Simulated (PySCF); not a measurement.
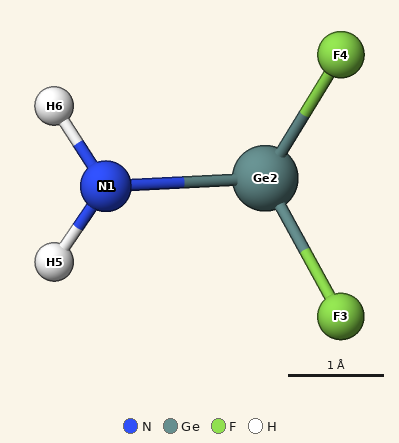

The input geometry (ball-and-stick view, seen on its broad side; atoms are numbered from 1 in the order of the input). Sticks mark near contacts. Bond lengths as drawn: F–Ge 1.74 Å, Ge–N 1.84 Å and H–N 1.01 Å.

Run report: GeNH₂F₂, single-point calculation

The run: single-point calculation of GeNH₂F₂, multiplicity 2, SMILES [NH2][Ge]([F])[F]. Method and program: MP2/ANO-RCC-VTZP, UHF, sfX2C (PySCF 2.14.0).

The geometry comes from this level: PBE0-D4/def2-TZVP.

The input (input.py):
```python
from pyscf import gto, mp

mol = gto.Mole()
mol.atom = '''
N   -0.210000   0.851700  -0.337900
Ge  -0.063300  -0.777400   0.494800
F    1.530800  -0.792600   1.183100
F   -0.040400  -1.943900  -0.791100
H   -0.118800   1.641600   0.290300
H   -1.056300   0.956600  -0.885200
'''
mol.max_memory = 1860
mol.spin = 1
mol.charge = 0
mol.verbose = 3
mol.basis = 'ano-rcc-vtzp'
mol.build()

mf = mol.UHF()
mf = mf.sfx2c1e()
mf.conv_tol = 1e-10
mf.kernel()
if not mf.converged:
    mf = mf.newton().run(mf.mo_coeff, mf.mo_occ)

pt = mp.MP2(mf, frozen=12).run()
energy = pt.e_tot
print(f'total energy: {energy:.8f} hartree')
```

Hardware: 1 thread of Arm Neoverse V2, 24 GiB of memory available, shared host.

Launched with:
```bash
OMP_NUM_THREADS=1 python input.py
```

What the program printed:
```
WARN: HOMO -0.175981690657911 >= LUMO -0.175981690657911

converged SCF energy = -2351.98568917344  <S^2> = 0.76664124  2S+1 = 2.0165726
E(UMP2) = -2353.19492372388  E_corr = -1.2092345504324
E(SCS-UMP2) = -2353.11881181474  E_corr = -1.133122641293
total energy: -2353.19492372 hartree
```

Results in brief:

- outcome: converged
- total energy: −2353.194924 hartree
- SCF energy: −2351.985689 hartree
- correlation energy: −1.209235 hartree
- basis functions: 161
- ⟨S²⟩: 0.767
- wall time: 6.9 min
- peak memory: 1.5 GiB
